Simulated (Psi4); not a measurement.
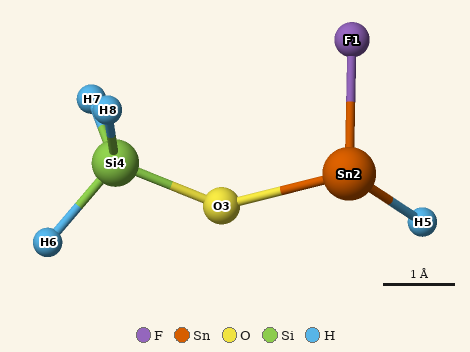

The structure as given in the input (ball-and-stick view, seen at a tilt; atoms are numbered from 1 in the order of the input). Sticks mark near contacts. Bond lengths as drawn: F–Sn 1.93 Å, H–Si 1.49 Å, H–Sn 1.74 Å, O–Si 1.64 Å and O–Sn 1.95 Å.

## Property calculation, with input and output: SnSiH₄OF (part 1 of 2)

SnSiH₄OF, multiplicity 2, computed with B3LYP/def2-QZVPD, UKS, core potentials def2 (Psi4 1.11).

The geometry comes from this level: PBE0-D4/def2-TZVP.

Input file (calc.dat)
```
memory 1600 MB

molecule system {
  0 2
  F     -1.607300     1.731700     1.020300
  Sn    -0.420700     1.874500    -0.493500
  O      0.210000     0.039300    -0.694400
  Si     0.713800    -1.182700     0.276900
  H     -1.435700     2.176300    -1.877100
  H      1.729100    -1.982100    -0.456700
  H     -0.427200    -2.061300     0.643600
  H      1.330300    -0.652900     1.525000
  symmetry c1
}

set {
  basis def2-QZVPD
  reference uks
  puream true
  scf_type df
  dft_radial_points 99
  dft_spherical_points 590
  maxiter 100
}

e_tot, wfn = energy("b3lyp", return_wfn=True)
oeprop(wfn, "DIPOLE", "QUADRUPOLE", "MULLIKEN_CHARGES", "LOWDIN_CHARGES", title="B3LYP")
```

Run as:
```bash
psi4 calc.dat calc.out -n 1
```

The program's output
```
Psi4 1.11 release

   => Loading Basis Set <=

    Name: DEF2-QZVPD
    Role: ORBITAL
    Keyword: BASIS

    !!!  WARNING: ECP capability is in beta. Please check occupations closely.  !!!

         ---------------------------------------------------------
                                   SCF
                              UKS Reference
                        1 Threads,   1525 MiB Core
         ---------------------------------------------------------

  ==> Geometry <==

    Molecular point group: c1
    Full point group: C1

    Geometry (in Angstrom), charge = 0, multiplicity = 2:

       Center              X                  Y                   Z               Mass
    ------------   -----------------  -----------------  -----------------  -----------------
         F           -1.305303566367     0.540408833087     1.252046110587    18.998403162730
         SN          -0.118703566367     0.683208833087    -0.261753889413   119.902201630000
         O            0.511996433633    -1.151991166913    -0.462653889413    15.994914619570
         SI           1.015796433633    -2.373991166913     0.508646110587    27.976926534650
         H           -1.133703566367     0.985008833087    -1.645353889413     1.007825032230
         H            2.031096433633    -3.173391166913    -0.224953889413     1.007825032230
         H           -0.125203566367    -3.252591166913     0.875346110587     1.007825032230
         H            1.632296433633    -1.844191166913     1.756746110587     1.007825032230

  Running in c1 symmetry.

  Rotational constants: A =      0.22123  B =      0.05156  C =      0.04330 [cm^-1]
  Rotational constants: A =   6632.22154  B =   1545.61493  C =   1298.24547 [MHz]
  Nuclear repulsion =  261.249259372197116

  Charge       = 0
  Multiplicity = 2
  Electrons    = 57
  Nalpha       = 29
  Nbeta        = 28

  ==> Algorithm <==

  SCF Algorithm Type is DF.
  DIIS enabled.
  MOM disabled.
  Fractional occupation disabled.
  Guess Type is SAD.
  Energy threshold   = 1.00e-06
  Density threshold  = 1.00e-06
  Integral threshold = 1.00e-12

  ==> Primary Basis <==

  Basis Set: DEF2-QZVPD
    Blend: DEF2-QZVPD
    Number of shells: 132
    Number of basis functions: 428
    Number of Cartesian functions: 520
    Spherical Harmonics?: true
    Max angular momentum: 4

  Core potential: DEF2-QZVPD
    Number of shells: 4
    Number of ECP primitives: 18
    Number of ECP core electrons: 28
    Max angular momentum: 3

  ==> DFT Potential <==

   => LibXC <=

    Version 7.1.2

   => Composite Functional: B3LYP <=

    B3LYP Hyb-GGA Exchange-Correlation Functional

    Deriv               =              1
    GGA                 =           TRUE
    Meta                =          FALSE

    Exchange Hybrid     =           TRUE
    MP2 Hybrid          =          FALSE

   => Exchange Functionals <=

    0.0800   Slater exchange
    0.7200         Becke 88

   => Exact (HF) Exchange <=

    0.2000               HF

   => Correlation Functionals <=

    0.1900   Vosko, Wilk & Nusair (VWN5_RPA)
    0.8100   Lee, Yang & Parr

   => LibXC Density Thresholds  <==

    XC_HYB_GGA_XC_B3LYP:  1.00E-15

   => Molecular Quadrature <=

    Radial Scheme          =       TREUTLER
    Pruning Scheme         =           NONE
    Nuclear Scheme         =       TREUTLER

    Blocking Scheme        =         OCTREE
    BS radius alpha        =              1
    Pruning alpha          =              1
    Radial Points          =             99
    Spherical Points       =            590
    Total Points           =         448526
    Total Blocks           =           3214
    Max Points             =            256
    Max Functions          =            374
    Weights Tolerance      =       1.00E-15

   => Loading Basis Set <=

    Name: (DEF2-QZVPD AUX)
    Role: JKFIT
    Keyword: DF_BASIS_SCF

  ==> Integral Setup <==

  DFHelper Memory: AOs need 0.752 GiB; user supplied 0.752 GiB.
  SCF_SUBTYPE=INCORE selected. In-core MEM_DF algorithm will be used.
  Using in-core AOs.

  ==> MemDFJK: Density-Fitted J/K Matrices <==

    J tasked:                   Yes
    K tasked:                   Yes
    wK tasked:                   No
    Memory [MiB]:               769
    Algorithm:                 Core
    Schwarz Cutoff:           1E-12
    Mask sparsity (%):       9.9496
    Fitting Condition:        1E-10

   => Auxiliary Basis Set <=

  Basis Set: (DEF2-QZVPD AUX)
    Blend: DEF2-UNIVERSAL-JKFIT
    Number of shells: 158
    Number of basis functions: 572
    Number of Cartesian functions: 730
    Spherical Harmonics?: true
    Max angular momentum: 5

  Cached 10.0% of DFT collocation blocks in 0.361 [GiB].

  Minimum eigenvalue in the overlap matrix is 2.1301663378E-05.
  Reciprocal condition number of the overlap matrix is 1.9542234176E-06.
    Using symmetric orthogonalization.

  ==> Pre-Iterations <==

  SCF Guess: Superposition of Atomic Densities via on-the-fly atomic UHF (no occupation information).

   -------------------------
    Irrep   Nso     Nmo
   -------------------------
     A        428     428
   -------------------------
    Total     428     428
   -------------------------

  ==> Iterations <==

                           Total Energy        Delta E     RMS |[F,P]|

   @DF-UKS iter SAD:  -679.83056989240686   -6.79831e+02   0.00000e+00
   @DF-UKS iter   1:  -681.01399951712233   -1.18343e+00   2.78624e-03 ADIIS/DIIS
   @DF-UKS iter   2:  -678.10822954825085    2.90577e+00   6.07856e-03 ADIIS/DIIS
   @DF-UKS iter   3:  -681.41368465614141   -3.30546e+00   1.34539e-03 ADIIS/DIIS
   @DF-UKS iter   4:  -681.51550108526203   -1.01816e-01   5.90292e-04 ADIIS/DIIS
   @DF-UKS iter   5:  -681.52718355427930   -1.16825e-02   3.59249e-04 ADIIS/DIIS
   @DF-UKS iter   6:  -681.53411161636086   -6.92806e-03   6.44963e-05 DIIS
   @DF-UKS iter   7:  -681.53441074971499   -2.99133e-04   1.76406e-05 DIIS
   @DF-UKS iter   8:  -681.53443263061752   -2.18809e-05   5.50269e-06 DIIS
   @DF-UKS iter   9:  -681.53443446272752   -1.83211e-06   1.11318e-06 DIIS
   @DF-UKS iter  10:  -681.53443459315542   -1.30428e-07   2.91328e-07 DIIS
  Energy and wave function converged.

  ==> Post-Iterations <==

   Electrons on quadrature grid:
      Nalpha   =   28.9999996251 ; deviation = -3.749e-07
      Nbeta    =   27.9999996180 ; deviation = -3.820e-07
      Ntotal   =   56.9999992431 ; deviation = -7.569e-07

   @Spin Contamination Metric:   4.747413479E-03
   @S^2 Expected:                7.500000000E-01
   @S^2 Observed:                7.547474135E-01
   @S   Expected:                5.000000000E-01
   @S   Observed:                5.000000000E-01

    Orbital Energies [Eh]
    ---------------------

    Alpha Occupied:

       1A    -66.117855     2A    -24.640210     3A    -19.131774
       4A     -5.282536     5A     -5.134718     6A     -3.641458
       7A     -3.640014     8A     -3.639810     9A     -3.477529
      10A     -3.474901    11A     -3.473370    12A     -1.152079
      13A     -1.075105    14A     -1.059686    15A     -1.057682
      16A     -1.056248    17A     -1.042177    18A     -0.961376
      19A     -0.566434    20A     -0.505797    21A     -0.429603
      22A     -0.419609    23A     -0.403278    24A     -0.389617
      25A     -0.381703    26A     -0.380199    27A     -0.325203
      28A     -0.315818    29A     -0.258130

    Alpha Virtual:

      30A     -0.039214    31A     -0.032837    32A     -0.011694
      33A      0.006777    34A      0.018712    35A      0.031521
      36A      0.036313    37A      0.040043    38A      0.044701
      39A      0.054792    40A      0.058360    41A      0.063378
      42A      0.071064    43A      0.073311    44A      0.075955
      45A      0.084311    46A      0.100091    47A      0.104535
      48A      0.117342    49A      0.123573    50A      0.132864
      51A      0.138854    52A      0.142448    53A      0.147443
      54A      0.150217    55A      0.152087    56A      0.159298
      57A      0.162931    58A      0.171041    59A      0.183575
      60A      0.189218    61A      0.198834    62A      0.200333
      63A      0.213157    64A      0.213850    65A      0.228466
      66A      0.234427    67A      0.237108    68A      0.259887
      69A      0.264919    70A      0.274658    71A      0.277321
      72A      0.279543    73A      0.293673    74A      0.299246
      75A      0.305404    76A      0.312330    77A      0.319355
      78A      0.334110    79A      0.339674    80A      0.345171
      81A      0.355730    82A      0.358771    83A      0.376820
      84A      0.385976    85A      0.392074    86A      0.395677
      87A      0.400148    88A      0.420661    89A      0.436579
      90A      0.447912    91A      0.457134    92A      0.471630
      93A      0.473233    94A      0.491687    95A      0.499464
      96A      0.511704    97A      0.516583    98A      0.533984
      99A      0.555623   100A      0.564040   101A      0.578439
     102A      0.586583   103A      0.592730   104A      0.604688
     105A      0.620369   106A      0.631152   107A      0.638413
     108A      0.648768   109A      0.653623   110A      0.664238
     111A      0.686293   112A      0.693501   113A      0.697644
     114A      0.716976   115A      0.728101   116A      0.743400
     117A      0.759109   118A      0.772952   119A      0.773874
     120A      0.785829   121A      0.796423   122A      0.799349
     123A      0.804189   124A      0.834698   125A      0.843794
     126A      0.847115   127A      0.864649   128A      0.874496
     129A      0.895788   130A      0.906057   131A      0.919017
     132A      0.936585   133A      0.942061   134A      0.961381
     135A      0.978076   136A      0.989809   137A      0.996426
     138A      1.017081   139A      1.031373   140A      1.035523
     141A      1.052404   142A      1.059075   143A      1.086421
     144A      1.112103   145A      1.124390   146A      1.149588
     147A      1.189437   148A      1.214540   149A      1.224939
     150A      1.228529   151A      1.261359   152A      1.267333
     153A      1.277733   154A      1.284976   155A      1.316291
     156A      1.327839   157A      1.335750   158A      1.341563
     159A      1.347277   160A      1.379814   161A      1.382618
     162A      1.389834   163A      1.428899   164A      1.476933
     165A      1.500414   166A      1.511694   167A      1.557057
     168A      1.578865   169A      1.588345   170A      1.628860
     171A      1.635927   172A      1.638915   173A      1.660384
     174A      1.675102   175A      1.708469   176A      1.719005
     177A      1.767278   178A      1.783677   179A      1.801699
     180A      1.815046   181A      1.830184   182A      1.846098
     183A      1.860670   184A      1.871574   185A      1.878126
     186A      1.900332   187A      1.922155   188A      1.938446
     189A      1.944608   190A      1.958512   191A      1.993591
     192A      2.007596   193A      2.029938   194A      2.045047
     195A      2.046899   196A      2.053437   197A      2.079013
     198A      2.099647   199A      2.111367   200A      2.131773
     201A      2.157535   202A      2.169157   203A      2.178228
     204A      2.190223   205A      2.201605   206A      2.230900
     207A      2.258066   208A      2.271611   209A      2.294414
     210A      2.318055   211A      2.338102   212A      2.364086
     213A      2.369787   214A      2.383842   215A      2.393197
     216A      2.416802   217A      2.444767   218A      2.450645
     219A      2.466904   220A      2.494690   221A      2.504730
     222A      2.562215   223A      2.576054   224A      2.612821
     225A      2.645549   226A      2.665687   227A      2.684592
     228A      2.699430   229A      2.709350   230A      2.723859
     231A      2.737183   232A      2.760287   233A      2.768373
     234A      2.784766   235A      2.827785   236A      2.854561
     237A      2.868942   238A      2.936839   239A      2.954353
     240A      2.994108   241A      3.029758   242A      3.080277
     243A      3.122787   244A      3.152899   245A      3.159656
     246A      3.189003   247A      3.194920   248A      3.280662
     249A      3.324483   250A      3.353793   251A      3.377727
     252A      3.404963   253A      3.412588   254A      3.425679
     255A      3.462305   256A      3.491149   257A      3.498952
     258A      3.629389   259A      3.670686   260A      3.703046
     261A      3.766501   262A      3.843290   263A      3.950760
     264A      3.974785   265A      4.067512   266A      4.104591
     267A      4.176913   268A      4.204136   269A      4.221097
     270A      4.289110   271A      4.328791   272A      4.335635
     273A      4.359551   274A      4.418024   275A      4.516853
     276A      4.545577   277A      4.560347   278A      4.618478
     279A      4.744014   280A      4.784058   281A      5.014340
     282A      5.158643   283A      5.249813   284A      5.280287
     285A      5.287218   286A      5.454076   287A      5.464609
     288A      5.474237   289A      5.477938   290A      5.528319
     291A      5.581369   292A      5.656181   293A      5.690104
     294A      5.747300   295A      5.759930   296A      5.778063
     297A      5.814586   298A      5.833910   299A      5.838440
     300A      5.859550   301A      5.883960   302A      5.910484
     303A      5.925378   304A      5.938995   305A      6.012825
     306A      6.067451   307A      6.087362   308A      6.120102
     309A      6.151794   310A      6.160374   311A      6.173136
     312A      6.186187   313A      6.226169   314A      6.291385
     315A      6.311651   316A      6.413557   317A      6.420034
     318A      6.462044   319A      6.469070   320A      6.519163
     321A      6.579761   322A      6.589222   323A      6.811883
     324A      6.816785   325A      6.820702   326A      6.929604
     327A      7.025733   328A      7.041449   329A      7.084504
     330A      7.144088   331A      7.675951   332A      7.696744
     333A      7.865148   334A      7.867022   335A      7.893285
     336A      7.907285   337A      7.933690   338A      7.962791
     339A      8.012664   340A      8.022328   341A      8.083678
     342A      8.124956   343A      8.130838   344A      8.146742
     345A      8.158712   346A      8.165629   347A      8.185262
     348A      8.343697   349A      8.349030   350A      8.583838
     351A      8.594768   352A      8.620409   353A      8.663700
     354A      8.755937   355A      8.758004   356A      8.827452
     357A      8.849152   358A      8.856610   359A      8.906311
     360A      8.910349   361A      8.923062   362A      8.931373
     363A      9.003779   364A      9.013348   365A      9.036410
     366A      9.099193   367A      9.127075   368A      9.156016
     369A      9.199757   370A      9.231471   371A      9.286959
     372A      9.336654   373A      9.381843   374A      9.406007
     375A      9.430256   376A      9.471200   377A      9.581728
     378A      9.747979   379A     11.041248   380A     11.064383
     381A     11.324924   382A     11.360901   383A     11.417307
     384A     11.418891   385A     11.420617   386A     11.425309
     387A     11.430027   388A     11.430401   389A     11.446261
     390A     11.461243   391A     11.469984   392A     11.622030
     393A     11.730177   394A     11.900109   395A     12.194782
     396A     12.233140   397A     12.435667   398A     12.514125
     399A     12.524565   400A     12.571226   401A     12.667422
     402A     12.800514   403A     12.859464   404A     13.707519
     405A     14.582038   406A     14.591071   407A     14.634516
```

Run time: the Psi4 run behind this (8 atoms in its input) needed 3 min of wall time on one thread of Intel Xeon Platinum 8259CL (Skylake/Cascade Lake). The host was shared with other jobs, which can slow a run.
